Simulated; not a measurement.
Run report: GdZn, single-point calculation

System: GdZn (2 atoms in the cell).
Method: DFT r2SCAN, scalar-relativistic, plane waves, PAW, spin-polarised.

It belongs to a series of runs on one base structure; here: atom 2 (Zn) moved 0.2 A along z. Figures and captions count atoms from 1; the log counts them from 0 in places.

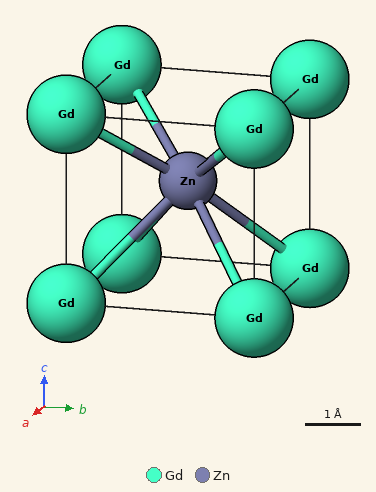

**Figure 1.** The input geometry (ball-and-stick view of the cell of the calculation, seen slightly off an axis).

Summary:

```tsv
quantity	value
outcome	converged
space group (tolerance 0.01 Å)	P4mm (99)
electrons treated	30
free energy	−12672.5491 eV
Fermi energy	12.271 eV
gap on the k-point mesh	none (metallic)
net moment of the cell	7.74 μB
integrated absolute moment	7.75 μB
pressure	0.64 GPa
largest force (length of the vector)	0.600 eV/Å
hardware	2 threads of Arm Neoverse V2, 24 GiB of memory available, shared host
wall time	60 s (CPU time 1.9 min)
peak memory	0.69 GiB
```

The program warns: the state was not tested for a lower one.

Input file:
```yaml
crystal:
  lattice:
    - [3.5836715139, 0.0, 0.0]
    - [0.0, 3.5836715139, 0.0]
    - [0.0, 0.0, 3.5836715139]
  atoms:
    - { symbol: Gd, position: [0.0, 0.0, 0.0], spin: 8.03 }
    - { symbol: Zn, position: [0.5, 0.5, 0.5558086865] }
basis:
  ecutwfc: 500
  ecutrho_ratio: 4
kpoints:
  mp_grid: { grid: [10, 10, 10] }
hamiltonian:
  xc: r2scan
scf:
  occupations: { method: gaussian, width: 0.05 }
output:
  forces: true
  stress: true
  eigenvalues: true
  populations: true
  write_density: true
  write_potential: true
  elf: true
  volumetric_format: npy
magnetization:
  spin_polarized: true
checkpoint:
  read: start.run
  write: ck
  compress: false
  write_wavefunctions: false
  write_every: 100000
```

Run as:
```bash
dft run input.yaml --threads 2 --pin off --max-ram 2662MiB --backend cpu --events-out ev --progress --plain --runs-dir out
```

The program's output:
```
Warning: checkpoint.read: the run can stay near the saved state's solution: 1 site(s) moved relative to the saved geometry (max |Δs| = 5.581e-2 fractional); the SCF starts from the saved state under `checkpoint.density_extrapolation: transplant`, in force with no word given. A run without `checkpoint.read` takes nothing of the state. A lower free energy from it at the same positions (and U, V and field ramp, if any), with starting moments typed, shows a solution that this start missed, and an equal or higher one rules none out (checkpoint.read, Limitations, in the input reference)
Gd: projections on atomic orbitals take those of the free atom [Kr 4d10] 4f7 5s2 5p6 5d1 6s2, of charge +0.00 (hamiltonian.pseudopotentials.projection_atoms); the dataset's partial waves leave at most 2.5e-4 of an orbital's norm unspanned inside its sphere
Engine: dft, aarch64-unknown-linux-gnu
Pseudopotentials: kind: paw
Pseudopotential: Gd, paw, valence charge 18, recommended cutoff 500 eV (meta_gga), Gd.paw
Pseudopotential: Zn, paw, valence charge 12, recommended cutoff 500 eV (meta_gga), Zn.paw
Functional definition: r2SCAN
  parameter k0 = 0.174
  parameter k1 = 0.065
  parameter a1 = 4.9479
  exchange = r2scan_x(k0 = k0, k1 = k1, a1 = a1)
  correlation = r2scan_c
Crystal: 2 atoms, lattice volume = 46.024 Å³
Basis set: ecut = 500 eV, 1189 PW (Γ), exchange–correlation on 108×108×108 points (64 copies of the dense FFT grid, shifted against one another)
Bands: 24, of which v1, the nominal top of the filled ones, is band 15 counted from 1 (14 counted from 0)
Symmetry: 8 space group operations
Space group: P4mm (ITA 99), of the structure as read, at distance tolerance 3.6e-5 Å
Magnetic group: BNS 99.163 (UNI 823), of the structure as read, at distance tolerance 3.6e-5 Å
k-points: 126 of 1000 (time reversal used)
Non-local potential: Gd, projectors of the file, l = 0: 3, l = 1: 2, l = 2: 2, l = 3: 3
Non-local potential: Zn, projectors of the file, l = 0: 2, l = 1: 2, l = 2: 3, l = 3: 1
PAW form: soft (Blöchl's): semilocal exchange-correlation on the pseudo side does not see the compensation charge
PAW frozen core: Gd, regenerated for the run's functional (the file was generated under x = pbe(κ = 0.804, μ = 0.2195149727645171), c = pbe(β = 0.06672455060314922))
PAW frozen core: Zn, regenerated for the run's functional (the file was generated under x = pbe(κ = 0.804, μ = 0.2195149727645171), c = pbe(β = 0.06672455060314922))
PAW one-centre angular grid: Gd, 2702 points (default); XC on 224 Gauss nodes
PAW one-centre angular grid: Zn, 590 points (default); XC on 261 of its mesh's 2673 points in the sphere
Initial density: read from a saved state, or passed on in memory by an earlier SCF of this step, an earlier step, the calling program or the single point that the run made first, carried with its atoms to this geometry
Starting moments: Σ|m| = 8.03 μB on 1 of 2 sites; this step starts from the density that it was given
Initial wavefunctions: pseudopotential atomic-orbital guess
Functional: x = r2scan, c = r2scan; τ floored in thin density (d = 2e-4 eV/Å³)
iter 1 solved again at ethr=1.32e-4 eV; its pass at ethr=3.10e-3 eV (dr2=3.96e-2 eV) is discarded
SCF iter   1: F=—  HF=-12672.340170 eV  |F-HF|=—  |Δ(HF+E_count)|=         —  Δρ=3.34e-3 (↑3.34e-3 ↓3.28e-3)  dr2=3.97e-2  dr2_τ=6.83e-2  dr2_m=5.78e-4  M=7.758 μB ∫|m|=7.768 μB  β_m=1.20  ethr=1.32e-4  ⟨swp⟩=1.1  Hψ=33672  notcnv=0
preconditioner: auto → Kerker (q_TF=auto, 2.540 Å⁻¹)  [metal: Δε(μ)=0.009 eV  Ē_g=12.346 eV  σ=0.050 eV  W_gap=0.10  n_scr=18 (ndim 8)  ℏωp=29.0 eV  f_vac=0.000  D(μ)=0.96/eV (n_scr^D=6)]
spin=Collinear: Kerker preconditioning applied to the charge; magnetization (m = ρ↑ − ρ↓) channel mixes plain (no charge-response kernel on spin).
SCF iter   2: F=—  HF=-12672.544886 eV  |F-HF|=—  |Δ(HF+E_count)|=   2.05e-1  Δρ=2.08e-3 (↑2.08e-3 ↓1.93e-3)  dr2=8.13e-3  dr2_τ=6.85e-5  dr2_m=6.22e-5  M=7.745 μB ∫|m|=7.756 μB  β_m=1.20  ethr=1.32e-4  ⟨swp⟩=3.0  Hψ=12433  notcnv=0  κ⁻¹=1.0e0(r=1)
SCF iter   3: F=—  HF=-12672.546731 eV  |F-HF|=—  |Δ(HF+E_count)|=   1.84e-3  Δρ=1.58e-3 (↑1.58e-3 ↓1.54e-3)  dr2=5.54e-3  dr2_τ=1.92e-5  dr2_m=4.50e-6  M=7.741 μB ∫|m|=7.753 μB  β_m=1.20  ethr=2.71e-5  ⟨swp⟩=1.0  Hψ=6162  notcnv=0  defer=1  κ⁻¹=4.9e-3(r=2)
SCF iter   4: F=—  HF=-12672.548458 eV  |F-HF|=—  |Δ(HF+E_count)|=   1.73e-3  Δρ=7.75e-4 (↑5.89e-4 ↓7.75e-4)  dr2=1.19e-3  dr2_τ=5.42e-6  dr2_m=1.73e-5  M=7.739 μB ∫|m|=7.752 μB  β_m=1.20  ethr=1.85e-5  ⟨swp⟩=2.4  Hψ=10038  notcnv=0  defer=1  κ⁻¹=1.5e-3(r=3)
SCF iter   5: F=—  HF=-12672.549022 eV  |F-HF|=—  |Δ(HF+E_count)|=   5.64e-4  Δρ=4.10e-4 (↑4.10e-4 ↓3.66e-4)  dr2=2.26e-4  dr2_τ=1.12e-6  dr2_m=6.58e-6  M=7.740 μB ∫|m|=7.752 μB  β_m=1.20  ethr=3.98e-6  ⟨swp⟩=2.3  Hψ=9887  notcnv=0  defer=1  κ⁻¹=1.0e-3(r=4)
SCF iter   6: F=—  HF=-12672.549115 eV  |F-HF|=—  |Δ(HF+E_count)|=   9.39e-5  Δρ=2.38e-4 (↑2.17e-4 ↓2.38e-4)  dr2=7.93e-5  dr2_τ=3.51e-7  dr2_m=5.07e-7  M=7.740 μB ∫|m|=7.753 μB  β_m=1.20  ethr=7.55e-7  ⟨swp⟩=2.0  Hψ=7971  notcnv=0  defer=1  κ⁻¹=2.2e-4(r=5)
SCF iter   7: F=—  HF=-12672.549114 eV  |F-HF|=—  |Δ(HF+E_count)|=   1.13e-6  Δρ=9.11e-5 (↑9.11e-5 ↓7.11e-5)  dr2=9.47e-6  dr2_τ=7.37e-8  dr2_m=8.54e-7  M=7.741 μB ∫|m|=7.753 μB  β_m=1.20  ethr=2.64e-7  ⟨swp⟩=2.3  Hψ=8735  notcnv=0  defer=1  κ⁻¹=4.2e-5(r=6)
SCF iter   8: F=—  HF=-12672.549124 eV  |F-HF|=—  |Δ(HF+E_count)|=   9.56e-6  Δρ=5.28e-5 (↑5.28e-5 ↓4.70e-5)  dr2=1.79e-6  dr2_τ=1.05e-8  dr2_m=6.42e-8  M=7.741 μB ∫|m|=7.753 μB  β_m=1.20  ethr=3.16e-8  ⟨swp⟩=2.0  Hψ=9567  notcnv=0  defer=1  κ⁻¹=9.4e-6(r=7)
SCF iter   9: F=—  HF=-12672.549127 eV  |F-HF|=—  |Δ(HF+E_count)|=   3.39e-6  Δρ=3.32e-5 (↑2.82e-5 ↓3.32e-5)  dr2=6.37e-7  dr2_τ=3.45e-9  dr2_m=1.81e-8  M=7.741 μB ∫|m|=7.753 μB  β_m=1.20  ethr=5.98e-9  ⟨swp⟩=2.2  Hψ=9631  notcnv=0  defer=1  κ⁻¹=1.5e-6(r=8)
SCF iter  10: F=—  HF=-12672.549129 eV  |F-HF|=—  |Δ(HF+E_count)|=   1.34e-6  Δρ=1.47e-5 (↑1.47e-5 ↓1.39e-5)  dr2=1.56e-7  dr2_τ=8.95e-10  dr2_m=7.20e-9  M=7.741 μB ∫|m|=7.753 μB  β_m=1.20  ethr=2.12e-9  ⟨swp⟩=2.0  Hψ=9419  notcnv=0  defer=1  κ⁻¹=1.8e-5(r=8)
SCF iter  11: F=-12672.549129 eV  HF=-12672.549129 eV  |F-HF|=1.29e-8  |Δ(HF+E_count)|=   2.26e-7  Δρ=6.34e-6 (↑6.34e-6 ↓6.27e-6)  dr2=4.03e-8  dr2_τ=1.76e-10  dr2_m=4.00e-10  M=7.741 μB ∫|m|=7.753 μB  ethr=3.33e-10  ⟨swp⟩=10.2  Hψ=40076  notcnv=0
SCF 1 converged in 11 iterations: F = -12672.549129 eV  dr2 = 4.03e-8
  greatest PAW one-centre occupation: 0.990 electrons in one spin orbital (limit 2), on the Gd atom at site 0 (counted from 0), in its partial waves of l = 0
```

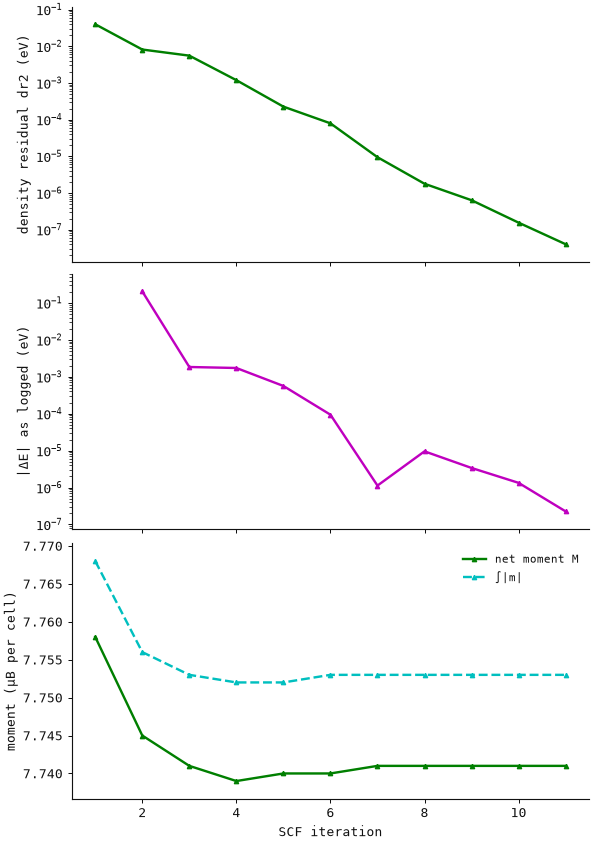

**Figure 2.** Convergence of the self-consistent field: density residual dr2, size of the energy change and magnetic moment against the SCF iteration. The residual falls at every step. The net moment stays at 7.7 μB per cell.

```
this state was not tested for a lower state beside it, because the mixer in use, unlike msr1, does not test its closes by its own steps (another_mixer; see scf.mixing.algorithm and scf.lower_state_search)
SCF converged after 11 iterations
Magnetization: 7.7406 μB (18.8703 up, 11.1297 down)
Absolute magnetization: 7.7548 μB (∫|ρ↑−ρ↓|, with the PAW one-centre terms)
Spin contamination: 0.0271 ħ² per cell (⟨S²⟩ above its minimum at these occupations)
Per-site moments (μB) at R_I (Å): [(7.265085522769927, 1.2344224870753693), (0.036379117831641945, 1.2344224870753693)]
Free energy (F): -12672.549129 eV
Harris-Foulkes:  -12672.549129 eV  (|F-HF|=1.29e-8)
Internal energy: -12672.547888 eV  (E = F + TS)
E sigma→0 (E₀):  -12672.548508 eV
Entropy (-TS):   -0.001241 eV (-0.620 meV/atom)
Fermi energy:    12.270726 eV
--- Per-component energies (eV) ---
  E_band       = 22.064504
  E_kinetic    = 535.042048
  E_local      = -3571.172890  (includes V_loc(G=0)·N_el)
  E_nonlocal   = 895.158985
  E_hartree    = 1489.044228
  E_xc         = -351.124276
  E_vxc        = -339.207800  (∫ρ·V_xc dr)
  E_paw        = -8311.504400  (= ΣΔE_a)
  E_vpaw       = -494.552565  (= ΣTr[D̂ρ^β])
  E_aug_tail   = -0.000057  (compensation charges beyond the density's cutoff)
  E_vtau       = 18.700394  (kinetic-family band-sum trace: ∫τ·v_τ [+ j·A + Jᵃ·Aᵃ] dr)
  E_ewald      = -3358.148233
  E_core_change = 0.156706  (= ΣΔE_core)
  E_smearing   = -0.001241  (= −TS)
  E_closure    = 0.000000  (closes the sum)
  Σ components = -12672.549129   (vs F -12672.549129, Δ=0.00e0)
--- Forces (eV/Å), atoms counted from 1 ---
  atom   1  Gd    -0.00000000     0.00000000     0.59983503
  atom   2  Zn     0.00000000     0.00000000    -0.60027423
  max |Σ_I F_I| component: 4.39e-4 eV/Å
--- Stress (GPa, compression-positive) ---
        0.791126       0.000000      -0.000000
        0.000000       0.791126       0.000000
       -0.000000       0.000000       0.330122
  P = ⅓ Tr σ = 0.6375 GPa (6.375 kbar)
--- Band table (eV; the first three rows and the last of 252) ---
  k-point 0 ↑: bands = ["-34.6819", "-11.2609", "-11.2590", "-11.2590", "4.6861", "4.8502", "4.8746", "5.1058", "5.1199", "5.1199", "6.8877", "6.8877", "6.8883", "6.8983", "6.8985", "6.8985", "6.9456", "11.5325", "11.6139", "16.6555", "16.6555", "16.7815", "17.5117", "17.5117"]
  k-point 1 ↑: bands = ["-34.6795", "-11.3046", "-11.2554", "-11.2554", "4.8428", "4.8561", "4.9016", "5.1061", "5.1157", "5.1157", "6.8881", "6.8900", "6.8909", "6.8909", "6.9027", "6.9027", "6.9468", "11.5458", "11.6532", "15.8754", "15.8754", "16.7956", "16.9918", "18.3762"]
  k-point 2 ↑: bands = ["-34.6734", "-11.4169", "-11.2460", "-11.2460", "4.8714", "4.9417", "5.1049", "5.1049", "5.1067", "5.3258", "6.8713", "6.8874", "6.8983", "6.8983", "6.9150", "6.9150", "6.9500", "11.3679", "11.7614", "14.9332", "14.9332", "16.3177", "16.8328", "19.5913"]
  k-point 125 ↓: bands = ["-30.7930", "-8.8248", "-8.8238", "-8.8238", "5.0571", "5.0638", "5.0638", "5.2687", "5.2714", "10.3499", "10.5520", "10.5520", "11.4849", "14.0536", "14.0557", "14.0557", "14.1543", "14.1543", "14.1556", "14.6802", "19.5640", "19.5640", "19.6626", "20.2557"]
--- Löwdin populations: 2 sites ---
  site symbol       q [e]    m [muB]
     0     Gd     18.5969     7.6887
     1     Zn     11.0167    -0.0312
  spilling = 0.012879 (of n_electrons = 30.000000)
```

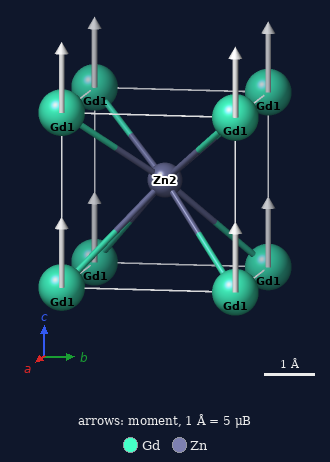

**Figure 3.** Magnetic moments of the sites as white arrows (ball-and-stick view of the cell of the calculation, seen slightly off an axis; atoms are numbered from 1 in the order of the input); small moments hardly show. The run is collinear, so the axis drawn is arbitrary. Site moments: Gd1 (7.27 μB). They are counted near the atoms and needn't add up to the moment of the cell.

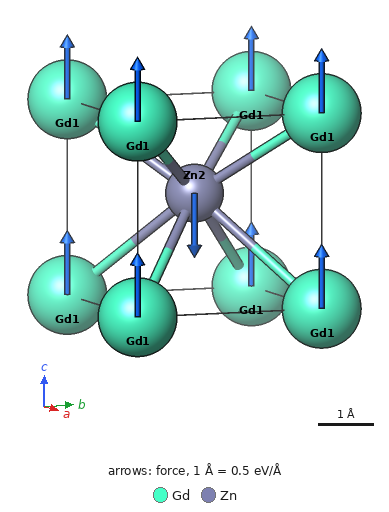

**Figure 4.** Forces on the atoms as blue arrows (ball-and-stick view of the cell of the calculation, seen slightly off an axis; atoms are numbered from 1 in the order of the input). The largest act on Zn2 (0.60 eV/Å); Gd1 (0.60 eV/Å). The geometry is not a stationary point of this energy.

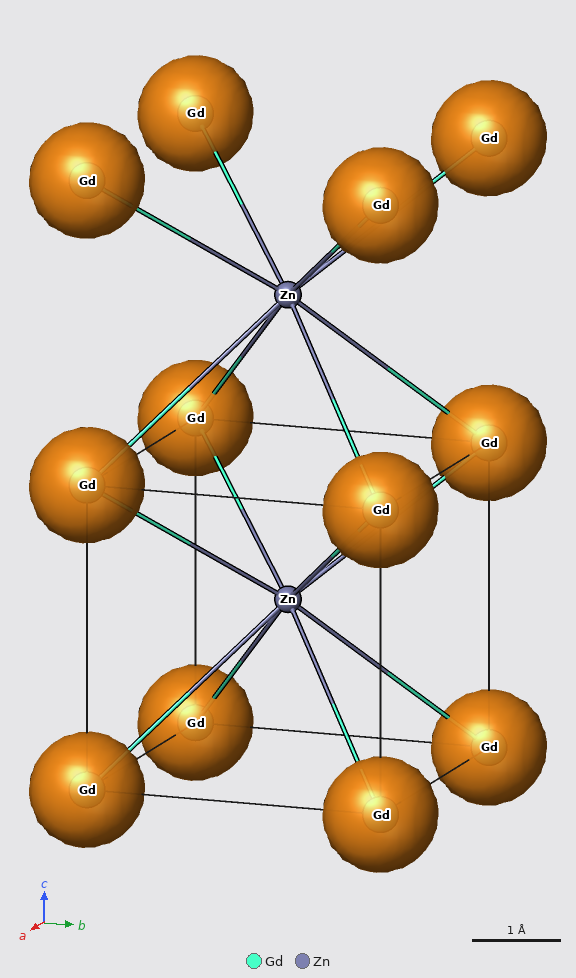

**Figure 5.** Isosurfaces of the spin density at +1.5 (orange) and −1.5 e/Å³ (purple), seen slightly off an axis. Sticks mark near contacts. The outline is the cell set on symmetry axes. The cell of the calculation (2 atoms) carries 7.7 μB net. Only one sign reaches the isovalue. Core electrons are frozen (PAW), so the fields are smoothed inside the atomic spheres.

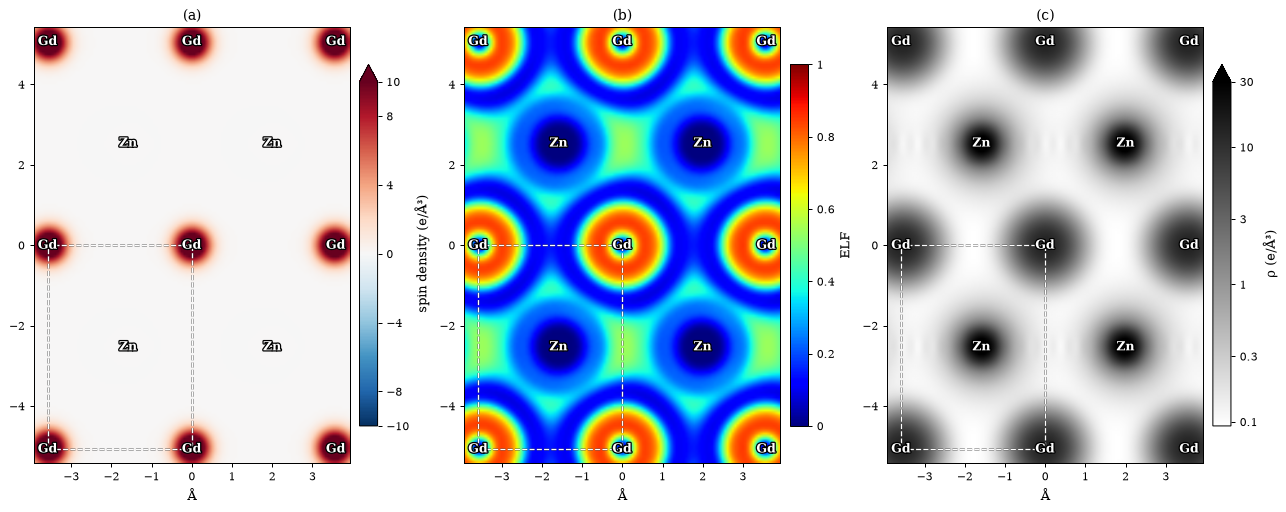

**Figure 6.** (a) spin density; (b) ELF; (c) valence charge density (pseudo) on the (110) plane of the conventional cell. Atoms in the plane: Gd and Zn. Gd–Zn (2.99 Å): the density is about 0.17 e/Å³ at the midpoint; the ELF is about 0.15 at the midpoint (no localised pair between them). Gd–Zn (3.22 Å): ρ at the midpoint is about 0.13 e/Å³; the ELF is about 0.15 at the midpoint (no localised pair between them). Away from the nuclei the density in this plane falls to 0.09 e/Å³ at its lowest. The strong features right at Gd lie inside the PAW spheres (semicore, d or f shells) and say nothing about bonding. The cell of the calculation (2 atoms) carries 7.7 μB net.

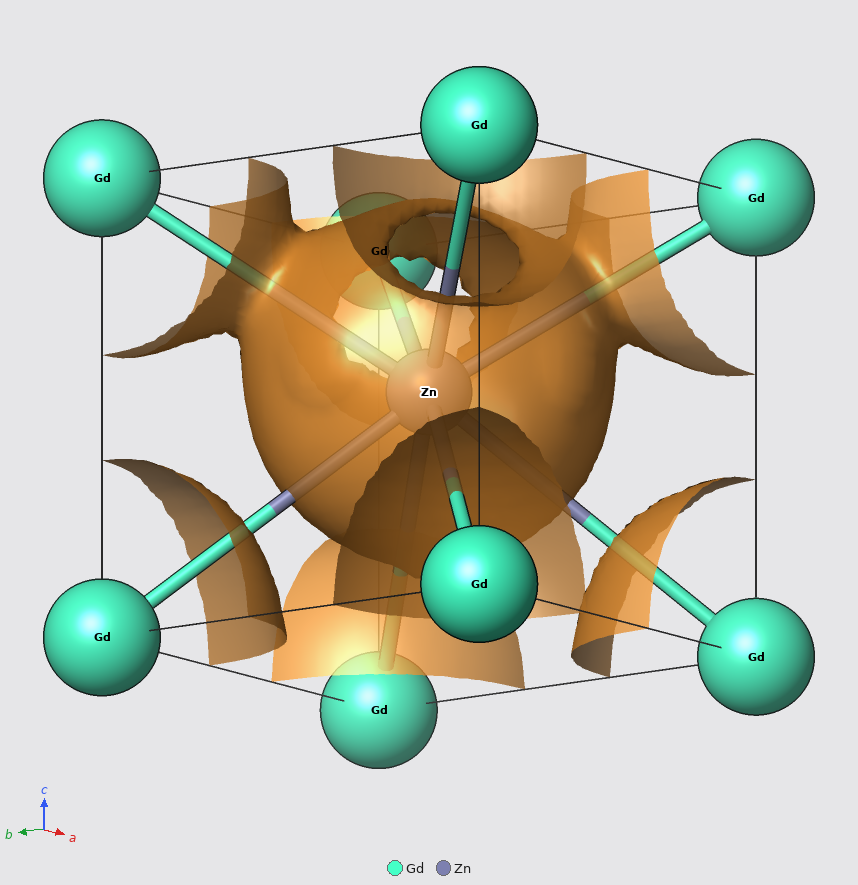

**Figure 7.** Isosurface of the valence electron density at 0.15 e/Å³ (orange), seen at an oblique angle. Sticks mark near contacts. The outline is the cell set on symmetry axes. At this value the density is joined into sheets; it holds about 90 % of the electrons treated as valence (semicore included). It is pinched off along the Gd–Zn (3.22 Å) contacts. On the grid the lowest density along these lines, outside the cores, is 0.17 e/Å³ (Gd–Zn, 2.99 Å) and 0.13 e/Å³ (Gd–Zn, 3.22 Å).
